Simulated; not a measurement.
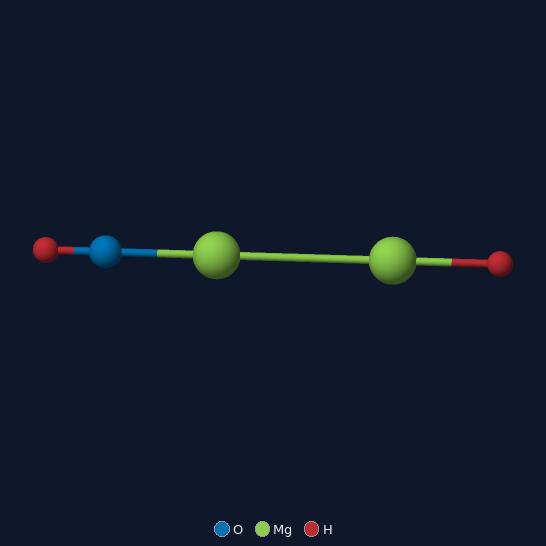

Computed geometry: PBE-D4/def2-SVP optimisation. No frequency run is at hand to confirm it as a minimum. Properties computed with RKS PBE-D4/def2-SVP.

Predict the main results.

The species is H2Mg2O.
- dipole moment: 0.53 D

Cost: the run behind this (5 atoms in its input) took 6.5 s (wall time) on 2 threads of Arm Neoverse V2. The host was shared, so the time is rough. The program was a development build.
